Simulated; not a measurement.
# Bands of CdI₂ on SnS₂, by sheet

One sheet of CdI₂ on one of SnS₂, 3 cells of the first on 4 of the second, each strained by 1.01 %. The atoms are relaxed. Colours show on which sheet each state lies. Wave vectors are those of the upper sheet's zone, so the lower sheet's bands appear as copies of varying weight. Taken from a PBE calculation by the program (a plane-wave cutoff of 420 eV and 6 × 6 × 1 k-points). Zero is the highest filled state on the path.

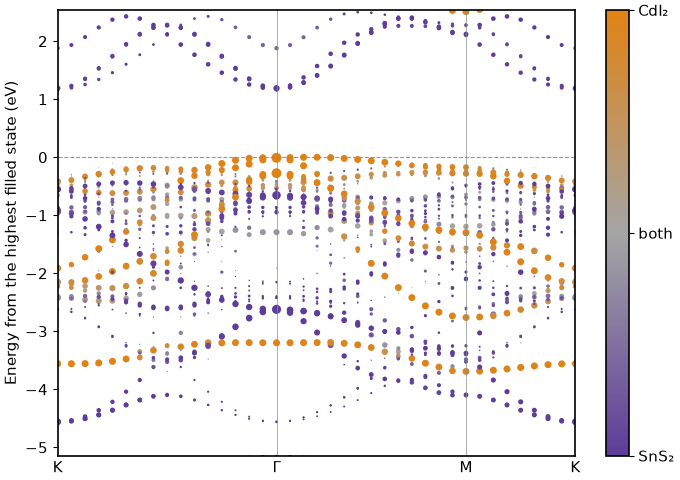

The highest filled state on the path lies mostly on CdI₂; the lowest empty one lies mostly on SnS₂. The gap between them is 1.17 eV, which PBE as a rule makes too small. The edges lie on different sheets, which makes the line-up type II. The functional's gap error differs between the two materials, which can move close edges past each other. Spin–orbit coupling is left out; with I and Sn it would split and shift some states.

The run (SCF, states at listed k-points and DOS, PBE, Cd3Sn4S8I6, 21 atoms, k-mesh 6×6×1, cutoff 420 eV) took 8.1 min on 4 threads of Arm Neoverse V1, shared host.
